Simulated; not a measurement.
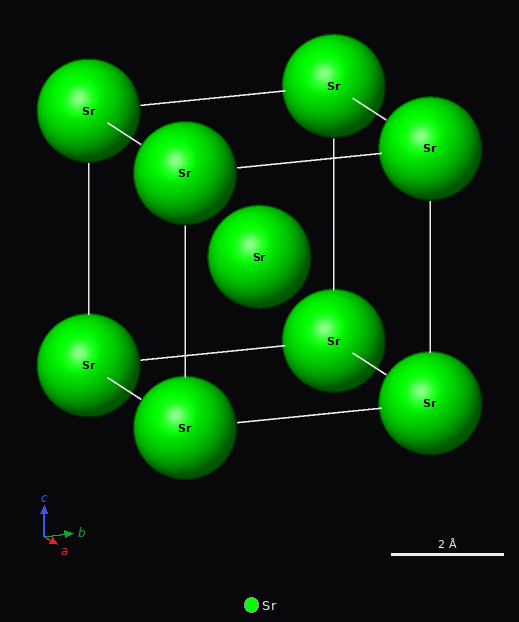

*The input geometry (spheres-only view of the cell 2 times as large as that of the calculation, set on its symmetry axes, seen slightly off an axis). An atom can appear more than once, as a periodic image.*

# Geometry relaxation of Sr

Sr (Im-3m, 1 atom in the cell), computed with DFT, PBEsol, PAW with the program's default frozen-core files, scalar-relativistic, no spin polarisation.

The structure was built on a prototype by a generator; it need not be a known phase. It belongs to a series of runs on one base structure; here: cell relaxed at zero pressure.

## The input
```yaml
crystal:
  lattice:
    - [-2.3547963005, 2.3547963005, 2.3547963005]
    - [2.3547963005, -2.3547963005, 2.3547963005]
    - [2.3547963005, 2.3547963005, -2.3547963005]
  atoms:
    - { symbol: Sr, position: [0.0, 0.0, 0.0] }
kpoints:
  mp_grid: { grid: [11, 11, 11] }
scf:
  occupations: { method: fermi_dirac, width: 0.08 }
hamiltonian:
  xc: pbesol
  pseudopotentials: { kind: paw }
output:
  forces: true
  stress: true
  write_density: true
  write_potential: true
  elf: true
  volumetric_format: npy
relax:
  f_tol: 0.005
  max_steps: 40
  cell: {}
```

Machine: 1 thread of Arm Neoverse V1, 112 GiB of memory available, shared host.

Command:
```bash
dft run input.yaml --threads 1 --pin off --max-ram 2048MiB --backend cpu --events-out ev --progress --plain --runs-dir out
```

## Log
```
Engine: dft, aarch64-unknown-linux-gnu
Pseudopotentials: kind: paw
Pseudopotential: Sr, paw, valence charge 10, recommended cutoff 420 eV (normal), Sr.paw
Functional definition: PBEsol
  exchange = pbesol_x
  correlation = pbesol_c
Crystal: 1 atoms, lattice volume = 52.230 Å³
Basis set: ecut = 420 eV, 959 PW (Γ), exchange–correlation on 60×60×60 points (8 copies of the dense FFT grid, shifted against one another)
Bands: 9, of which v1, the nominal top of the filled ones, is band 5 counted from 1 (4 counted from 0)
Symmetry: 48 space group operations
Space group: Im-3m (ITA 229), of the structure as read, at distance tolerance 3.7e-5 Å
k-points: 56 of 1331
Non-local potential: Sr, projectors of the file, l = 0: 3, l = 1: 2, l = 2: 2
PAW form: soft (Blöchl's): semilocal exchange-correlation on the pseudo side does not see the compensation charge
PAW frozen core: Sr, regenerated for the run's functional, and the local potential with it (the file was generated under x = pbe(κ = 0.804, μ = 0.2195149727645171), c = pbe(β = 0.06672455060314922))
PAW one-centre angular grid: Sr, 110 points (default); XC on 64 Gauss nodes
Initial density: superposition of atomic densities (neutral atoms: chi_scale 0, normalization atom), corrected by the library's trained network
Initial wavefunctions: pseudopotential atomic-orbital guess
Functional: x = pbesol(κ = 0.804, μ = 0.12345679012345678), c = pbesol(β = 0.046)
SCF iter   1: F=—  HF=-3492.221029 eV  |F-HF|=—  |Δ(HF+E_count)|=         —  Δρ=1.40e-3  dr2=6.31e-4  ethr=1.77e-3  ⟨swp⟩=6.8  Hψ=4396  notcnv=0
preconditioner: auto → Kerker (q_TF=auto, 2.071 Å⁻¹)  [metal: Δε(μ)=0.035 eV  Ē_g=3.595 eV  σ=0.080 eV  W_gap=0.11  n_scr=12 (ndim 8)  ℏωp=7.3 eV  f_vac=0.000  D(μ)=1.16/eV (n_scr^D=12)]
SCF iter   2: F=—  HF=-3492.221529 eV  |F-HF|=—  |Δ(HF+E_count)|=   5.00e-4  Δρ=6.63e-4  dr2=1.77e-4  ethr=6.31e-6  ⟨swp⟩=2.7  Hψ=1322  notcnv=0
SCF iter   3: F=—  HF=-3492.221549 eV  |F-HF|=—  |Δ(HF+E_count)|=   2.00e-5  Δρ=1.40e-4  dr2=8.97e-6  ethr=1.77e-6  ⟨swp⟩=2.8  Hψ=772  notcnv=0
SCF iter   4: F=—  HF=-3492.221550 eV  |F-HF|=—  |Δ(HF+E_count)|=   1.33e-6  Δρ=3.22e-5  dr2=6.57e-7  ethr=8.97e-8  ⟨swp⟩=2.8  Hψ=750  notcnv=0
iter 5 did not close the SCF: its close was put off for the readings that it lacked (scf_convergence_deferred on its scf_iter line)
SCF iter   5: F=-3492.221550 eV  HF=-3492.221550 eV  |F-HF|=7.42e-9  |Δ(HF+E_count)|=   5.08e-8  Δρ=9.90e-6  dr2=3.81e-8  ethr=6.57e-9  ⟨swp⟩=1.2  Hψ=526  notcnv=0
SCF iter   6: F=-3492.221550 eV  HF=-3492.221550 eV  |F-HF|=3.57e-10  |Δ(HF+E_count)|=   1.09e-8  Δρ=1.23e-6  dr2=5.94e-10  ethr=3.81e-10  ⟨swp⟩=6.9  Hψ=3104  notcnv=0
SCF 1 converged in 6 iterations: F = -3492.221550 eV  dr2 = 5.94e-10
  greatest PAW one-centre occupation: 0.988 electrons in one spin orbital (limit 2), on the Sr atom at site 0 (counted from 0), in its partial waves of l = 0
relax step   1: F+E_penalty+E_count = -3492.22155036 eV  Δ(F+E_penalty+E_count) = +0.000e0 eV  max|allowed force component| = 0.000e0 eV/Å  Δτ_max = 0.0000 Å  P = -0.226 GPa  Ω = 52.230 Å³  (6 SCF iters, dr2 threshold 1.00e-7 eV, accepted)
Crystal: 1 atoms, lattice volume = 51.914 Å³
Initial density: handed on by an earlier stage of this run
Initial wavefunctions: those handed on with the density
iter 1 solved again at ethr=2.41e-8 eV; its pass at ethr=3.10e-3 eV (dr2=2.41e-6 eV) is discarded
SCF iter   1: F=—  HF=-3492.221933 eV  |F-HF|=—  |Δ(HF+E_count)|=         —  Δρ=6.51e-5  dr2=1.54e-6  ethr=2.41e-8  ⟨swp⟩=3.0  Hψ=4913  notcnv=0
preconditioner: auto → Kerker (q_TF=auto, 2.073 Å⁻¹)  [metal: Δε(μ)=0.033 eV  Ē_g=3.599 eV  σ=0.080 eV  W_gap=0.10  n_scr=12 (ndim 8)  ℏωp=7.3 eV  f_vac=0.000  D(μ)=1.15/eV (n_scr^D=12)]
SCF iter   2: F=—  HF=-3492.221933 eV  |F-HF|=—  |Δ(HF+E_count)|=   2.92e-7  Δρ=3.83e-5  dr2=5.86e-7  ethr=1.54e-8  ⟨swp⟩=1.0  Hψ=504  notcnv=0
SCF iter   3: F=-3492.221933 eV  HF=-3492.221933 eV  |F-HF|=3.41e-9  |Δ(HF+E_count)|=   2.19e-7  Δρ=5.53e-6  dr2=2.05e-8  ethr=1.00e-9  ⟨swp⟩=7.1  Hψ=3139  notcnv=0
SCF 2 converged in 3 iterations: F = -3492.221933 eV  dr2 = 2.05e-8
relax step   2: F+E_penalty+E_count = -3492.22193302 eV  Δ(F+E_penalty+E_count) = -3.827e-4 eV  max|allowed force component| = 0.000e0 eV/Å  Δτ_max = 0.0000 Å  P = -0.156 GPa  Ω = 51.914 Å³  energy of the carried Pulay correction = +4.702e-6 eV  (3 SCF iters, dr2 threshold 1.00e-7 eV, accepted)
Crystal: 1 atoms, lattice volume = 51.223 Å³
iter 1 solved again at ethr=1.20e-7 eV; its pass at ethr=3.10e-3 eV (dr2=1.20e-5 eV) is discarded
SCF iter   1: F=—  HF=-3492.222273 eV  |F-HF|=—  |Δ(HF+E_count)|=         —  Δρ=1.49e-4  dr2=8.05e-6  ethr=1.20e-7  ⟨swp⟩=3.0  Hψ=4918  notcnv=0
preconditioner: auto → Kerker (q_TF=auto, 2.078 Å⁻¹)  [metal: Δε(μ)=0.029 eV  Ē_g=3.623 eV  σ=0.080 eV  W_gap=0.09  n_scr=12 (ndim 8)  ℏωp=7.3 eV  f_vac=0.000  D(μ)=1.14/eV (n_scr^D=12)]
SCF iter   2: F=—  HF=-3492.222275 eV  |F-HF|=—  |Δ(HF+E_count)|=   1.15e-6  Δρ=8.83e-5  dr2=3.07e-6  ethr=8.05e-8  ⟨swp⟩=1.0  Hψ=504  notcnv=0
SCF iter   3: F=—  HF=-3492.222276 eV  |F-HF|=—  |Δ(HF+E_count)|=   1.21e-6  Δρ=1.27e-5  dr2=1.03e-7  ethr=3.07e-8  ⟨swp⟩=2.0  Hψ=730  notcnv=0
SCF iter   4: F=-3492.222276 eV  HF=-3492.222276 eV  |F-HF|=1.77e-10  |Δ(HF+E_count)|=   3.23e-8  Δρ=1.77e-6  dr2=1.11e-9  ethr=6.09e-10  ⟨swp⟩=8.9  Hψ=2888  notcnv=0
SCF 3 converged in 4 iterations: F = -3492.222276 eV  dr2 = 1.11e-9
relax step   3: F+E_penalty+E_count = -3492.22227585 eV  Δ(F+E_penalty+E_count) = -3.428e-4 eV  max|allowed force component| = 0.000e0 eV/Å  Δτ_max = 0.0000 Å  P = +0.004 GPa  Ω = 51.223 Å³  energy of the carried Pulay correction = +1.507e-5 eV  (4 SCF iters, dr2 threshold 6.09e-8 eV, accepted)
Initial wavefunctions: pseudopotential atomic-orbital guess (no wavefunctions were taken with the density)
iter 1 solved again at ethr=7.18e-8 eV; its pass at ethr=3.10e-3 eV (dr2=7.18e-6 eV) is discarded
SCF iter   1: F=—  HF=-3492.222261 eV  |F-HF|=—  |Δ(HF+E_count)|=         —  Δρ=8.02e-6  dr2=4.67e-9  ethr=7.18e-8  ⟨swp⟩=4.6  Hψ=6341  notcnv=0
SCF iter   2: F=—  HF=-3492.222261 eV  |F-HF|=—  |Δ(HF+E_count)|=   2.01e-7  Δρ=3.92e-6  dr2=1.30e-9  ethr=4.67e-11  ⟨swp⟩=2.5  Hψ=855  notcnv=0
SCF iter   3: F=—  HF=-3492.222261 eV  |F-HF|=—  |Δ(HF+E_count)|=   2.23e-9  Δρ=4.70e-7  dr2=5.23e-11  ethr=1.30e-11  ⟨swp⟩=2.0  Hψ=786  notcnv=0
SCF iter   4: F=-3492.222261 eV  HF=-3492.222261 eV  |F-HF|=1.82e-12  |Δ(HF+E_count)|=  9.09e-12  Δρ=8.36e-8  dr2=3.85e-12  ethr=1.00e-12  ⟨swp⟩=7.8  Hψ=2845  notcnv=0
SCF 4 converged in 4 iterations: F = -3492.222261 eV  dr2 = 3.85e-12
relax step   4: F+E_penalty+E_count = -3492.22226110 eV  Δ(F+E_penalty+E_count) = +1.475e-5 eV  max|allowed force component| = 0.000e0 eV/Å  Δτ_max = 0.0000 Å  P = +0.003 GPa  Ω = 51.223 Å³  stress off target by 3.45e-3 GPa  SCF on the basis re-selected at this cell (its energy is not comparable with the rows above)  (4 SCF iters)
```

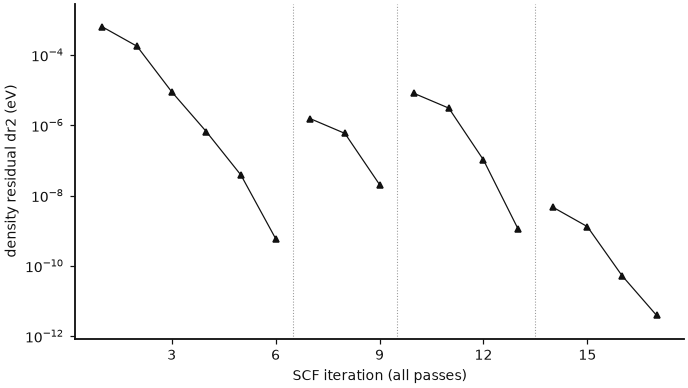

*Convergence of the self-consistent field: density residual dr2 against the SCF iteration. The dotted lines part the SCF passes of the relaxation: geometry steps, rejected trials and re-solves on a re-selected basis.*

The passes take 6, 3, 4 and 4 iterations.

```
basis re-selected at this cell: Δ(F+E_penalty+E_count) = +1.475e-5 eV, ΔP = -0.000 GPa vs the last step (what re-selecting the basis moved, of the pressure what is left beyond the Pulay correction that the steps carried, after the strain that the cell walked since its last selection, with what the two solves' SCF thresholds leave and, on support functions, any second-order correction that the steps lacked; it is no measure of the basis error at this ecutwfc). This SCF's stress stands 3.45e-3 GPa from its target on what of the cell is left free (relax.cell.stress_tol is 5.00e-2 GPa) and its largest allowed force component is 0.00e0 eV/Å (relax.f_tol is 5.00e-3 eV/Å): within both
SCF converged after 4 iterations
Free energy (F): -3492.222261 eV
Harris-Foulkes:  -3492.222261 eV  (|F-HF|=1.82e-12)
Internal energy: -3492.197410 eV  (E = F + TS)
E sigma→0 (E₀):  -3492.209836 eV
Entropy (-TS):   -0.024851 eV (-24.851 meV/atom)
Fermi energy:    5.459609 eV
--- Per-component energies (eV) ---
  E_band       = -130.582883
  E_kinetic    = 241.945315
  E_local      = -752.417957  (includes V_loc(G=0)·N_el)
  E_nonlocal   = 204.257570
  E_hartree    = 188.103171
  E_xc         = -169.674553
  E_vxc        = -158.876650  (∫ρ·V_xc dr)
  E_paw        = -2644.571993  (= ΣΔE_a)
  E_vpaw       = -41.697472  (= ΣTr[D̂ρ^β])
  E_aug_tail   = -0.000001  (compensation charges beyond the density's cutoff)
  E_ewald      = -559.973309
  E_core_change = 0.134347  (= ΣΔE_core)
  E_smearing   = -0.024851  (= −TS)
  E_closure    = 0.000000  (closes the sum)
  Σ components = -3492.222261   (vs F -3492.222261, Δ=0.00e0)
--- Forces (eV/Å), atoms counted from 1 ---
  atom   1  Sr    -0.00000000    -0.00000000     0.00000000
  max |Σ_I F_I| component: 4.52e-32 eV/Å
--- Stress (GPa, compression-positive) ---
        0.003453      -0.000000       0.000000
       -0.000000       0.003453      -0.000000
       -0.000000      -0.000000       0.003453
  P = ⅓ Tr σ = 0.0035 GPa (0.035 kbar)
--- Band table (eV; the first three rows and the last of 56) ---
  k-point 0: bands = ["-30.8920", "-12.7757", "-12.7757", "-12.7757", "1.7247", "7.9350", "7.9350", "7.9350", "9.3648"]
  k-point 1: bands = ["-30.8902", "-12.7970", "-12.7825", "-12.7757", "1.8758", "7.7994", "7.8362", "8.0824", "9.1677"]
  k-point 2: bands = ["-30.8857", "-12.8535", "-12.8008", "-12.7758", "2.3093", "7.4193", "7.4810", "8.5172", "9.0248"]
  k-point 55: bands = ["-30.8546", "-12.9585", "-12.9548", "-12.9548", "5.2643", "5.3101", "9.1119", "9.1119", "9.1340"]
--- Relaxed structure (3 steps of the walk, 3 accepted, 1 SCFs on fresh bases) ---
  F+E_penalty+E_count = -3492.22226110 eV   max|allowed force component| = 0.000e0 eV/Å   (the final SCF, on the basis selected at the relaxed cell)
  cell:  # Å, volume = 51.2228 Å³
    - [-2.339561128522571, 2.339561128522571, 2.339561128522571]
    - [2.339561128522571, -2.339561128522571, 2.339561128522571]
    - [2.339561128522571, 2.339561128522571, -2.339561128522571]
  atoms:
    - { symbol: Sr, position: [0.0, 0.0, 0.0] }
```

## File rho_z.tsv
```
# z_ang	rho[e/angstrom^3]
# format = dft-planar-average/11
# lattice	-2.339561129	2.339561129	2.339561129
# lattice	2.339561129	-2.339561129	2.339561129
# lattice	2.339561129	2.339561129	-2.339561129
# sites	1
# site	38	0.000000000	0.000000000	0.000000000
0.000000	4.241118e-1
0.135075	4.212359e-1
0.270149	4.093854e-1
0.405224	3.822315e-1
0.540298	3.370641e-1
0.675373	2.785794e-1
0.810448	2.167870e-1
0.945522	1.616141e-1
1.080597	1.187683e-1
1.215672	8.905767e-2
1.350746	7.018881e-2
1.485821	5.895273e-2
1.620895	5.256160e-2
1.755970	4.908434e-2
1.891045	4.738113e-2
2.026119	4.687319e-2
2.161194	4.738113e-2
2.296269	4.908434e-2
2.431343	5.256160e-2
2.566418	5.895273e-2
2.701492	7.018881e-2
2.836567	8.905767e-2
2.971642	1.187683e-1
3.106716	1.616141e-1
3.241791	2.167870e-1
3.376866	2.785794e-1
3.511940	3.370641e-1
3.647015	3.822315e-1
3.782089	4.093854e-1
3.917164	4.212359e-1
```

## Trajectory as extended XYZ (Å, eV, eV/Å), 4 frames, from step=1 to step=4
```
1
Lattice="-2.3548 2.3548 2.3548 2.3548 -2.3548 2.3548 2.3548 2.3548 -2.3548" Properties=species:S:1:pos:R:3:forces:R:3 step=1 energy=-3492.22155 pressure_GPa=-0.23
Sr    0.0000    0.0000    0.0000    0.0000   0.0000   0.0000
1
Lattice="-2.3500 2.3500 2.3500 2.3500 -2.3500 2.3500 2.3500 2.3500 -2.3500" Properties=species:S:1:pos:R:3:forces:R:3 step=2 energy=-3492.22193 pressure_GPa=-0.16
Sr    0.0000    0.0000    0.0000    0.0000   0.0000   0.0000
1
Lattice="-2.3396 2.3396 2.3396 2.3396 -2.3396 2.3396 2.3396 2.3396 -2.3396" Properties=species:S:1:pos:R:3:forces:R:3 step=3 energy=-3492.22228 pressure_GPa=0.00
Sr    0.0000    0.0000    0.0000    0.0000   0.0000   0.0000
1
Lattice="-2.3396 2.3396 2.3396 2.3396 -2.3396 2.3396 2.3396 2.3396 -2.3396" Properties=species:S:1:pos:R:3:forces:R:3 step=4 energy=-3492.22226 pressure_GPa=0.00
Sr    0.0000    0.0000    0.0000    0.0000   0.0000   0.0000
```

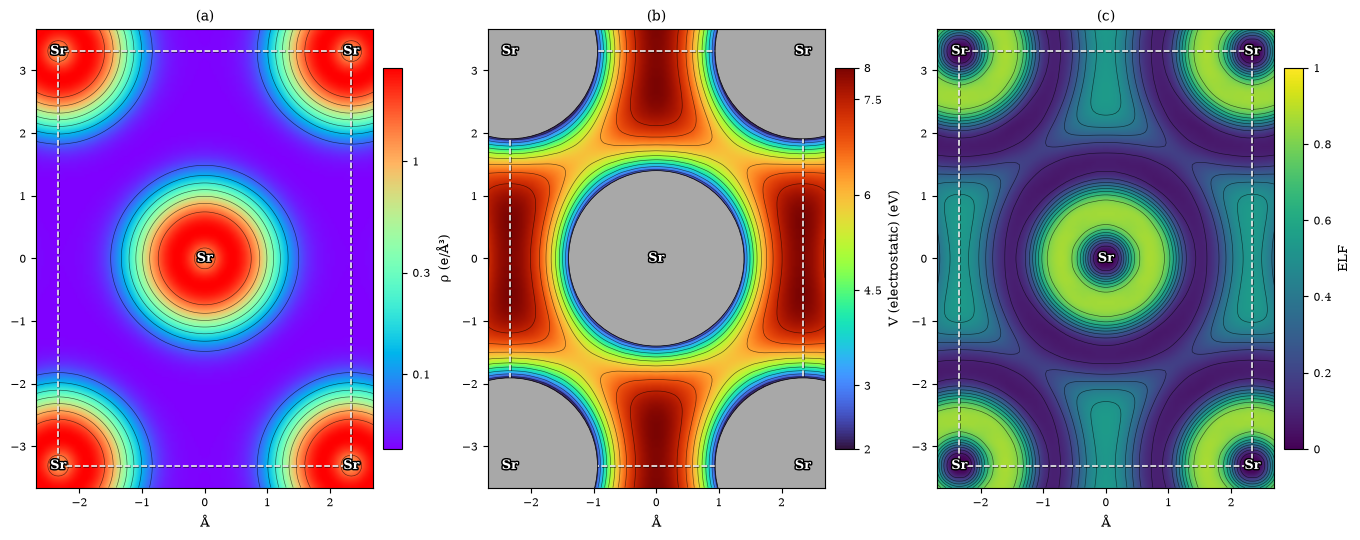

*(a) valence electron density; (b) electrostatic potential energy of an electron; (c) ELF on the (110) plane of the conventional cell. Grey discs, where drawn, cover atomic cores.*

The section cuts through Sr sites. Sr–Sr (4.05 Å): ρ at the midpoint is about 0.05 e/Å³; the ELF is about 0.20 at the midpoint; no shared electron pair. Away from the nuclei the density in this plane falls to 0.04 e/Å³ at its lowest. The ELF has a maximum of about 0.55 in the space between the atoms. The strong features right at Sr lie inside the PAW spheres (semicore, d or f shells) and say nothing about bonding. Outside the cores the potential energy rises away from the atoms and is highest about 2.4 Å from the nearest atoms; outside the discs it spans about 6 eV, and its zero is arbitrary. Core electrons are frozen (PAW), so the fields are smoothed inside the atomic spheres.

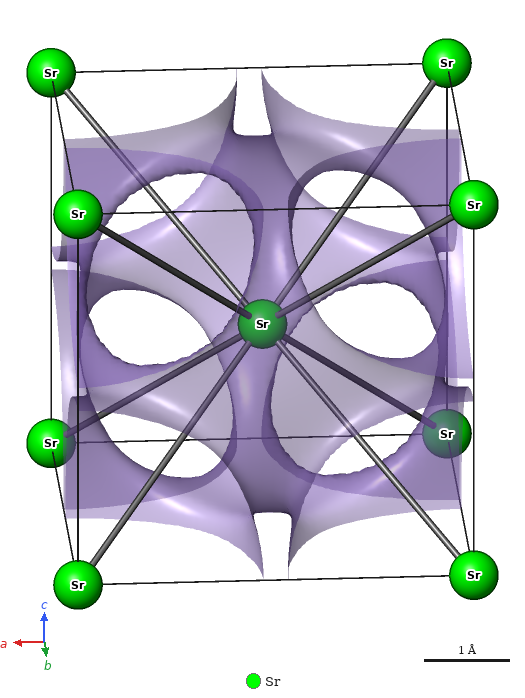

*Isosurface of the electron localisation function at 0.5 (purple), seen at an oblique angle. Core shells and regions of very low density are left out. Sticks mark near contacts. The outline is the cell set on symmetry axes.*

The ELF exceeds this value in one network that runs through the whole crystal, counted in one cell of 2 atoms. Profiles from the grid: Sr–Sr (4.05 Å): the ELF is about 0.20 at the midpoint; no shared electron pair.

## Key numbers

| quantity | value |
| --- | --- |
| outcome | converged |
| space group (tolerance 0.01 Å) | Im-3m (229) |
| electrons treated | 10 |
| free energy | −3492.2223 eV |
| Fermi energy | 5.460 eV |
| pressure | 0.00 GPa |
| final volume | 51.22 Å³ |
| largest force (length of the vector) at the end | under 0.001 eV/Å |
| final cell | a = 4.052 Å, b = 4.052 Å, c = 4.052 Å, α = 109.47°, β = 109.47°, γ = 109.47° |
| wall time | 6.4 s |
| peak memory | 0.31 GiB |
